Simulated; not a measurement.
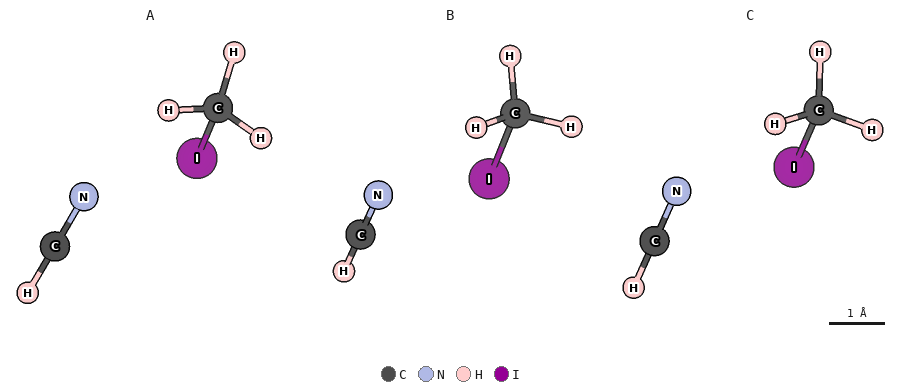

3 geometries from one relaxation of C₂H₄IN (coarse preliminary run), in shuffled order. A ball-and-stick model, seen from a free direction.

Method: RKS PBE-D4/def2-SVP. Set-up: force threshold 0.03 eV/Å; at most 250 steps.

Question: Order the frames from highest to lowest energy.

Answer: A, C, B. They are steps 0, 4, 12, at +3.05 kcal/mol, +0.40 kcal/mol relative to the last. After 10 accepted moves (12 points after the start) the energy has fallen by 3.05 kcal/mol. The largest force component goes from 2.5 to 0.015 eV/Å. The line search rejected the trial steps at points 9, 11 of the run, counted from 0. The forces were under the threshold at step 10 (counted from 0), but the run went on from there. An H atom moves most after the best rigid fit: 0.71 Å. By element the largest moves are H 0.71 Å, I 0.45 Å, N 0.38 Å, C 0.26 Å. Some distances before and after: C–N 1.138 → 1.168 Å, C–H 1.058 → 1.087 Å, C–I 2.141 → 2.166 Å, C–H 1.082 → 1.103 Å.

Limits of the set-up: the start holds two separate molecules, 2.4 Å apart at their closest, whose relative position is a soft coordinate.

Time and hardware: the run behind this (8 atoms in its input) needed 8.6 s of wall time on 4 threads of Arm Neoverse V2. Launch command: `dft run in.yaml --threads 4 --pin off --events-out ev --progress --plain --max-ram 9574MiB`. The host was shared with other jobs. The program was a development build.
